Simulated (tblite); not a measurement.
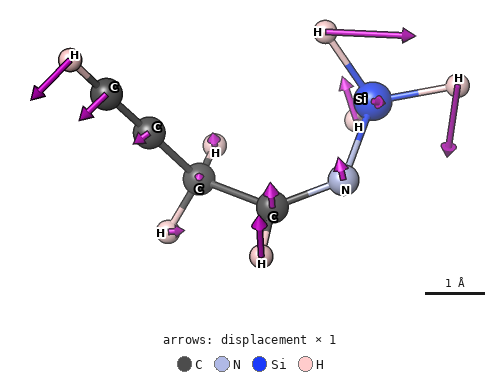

This is a relaxation of C₄H₇NSi. The starting structure is drawn; purple arrows show the displacements, at their true length. The two geometries are superimposed by the best rigid fit.

The picture is a ball-and-stick view, seen at a tilt.

Theory: GFN2-xTB geometry optimisation, gas phase in tblite 0.8.0. 

**Which element moves most?**

Hydrogen: up to 1.57 Å, against 0.67 Å for carbon.

**Describe the change and its energy.**

An H atom moves most after the best rigid fit: 1.57 Å. By element the largest moves are H 1.57 Å, C 0.67 Å, N 0.43 Å, Si 0.30 Å. Near-neighbour distances that change, for instance: C–N 1.295 → 1.246 Å, C–C 1.533 → 1.507 Å, H–Si 1.483 → 1.459 Å, C–C 1.213 → 1.197 Å. Bond angles that change, for instance: C–N–Si 124.0° → 137.5°, N–Si–H 108.0° → 118.9°, N–Si–H 110.1° → 102.8°. Among other motions, groups turn about N–Si by about 60°, C–C by about 30°. After 156 geometry steps the energy has fallen by 0.248 eV.

Time and hardware: the GFN2-xTB geometry optimisation behind this (13 atoms in its input) needed 0.64 s (wall time) on one thread of Arm Neoverse V2, with a peak memory of 0.18 GiB. The host was shared with other jobs.
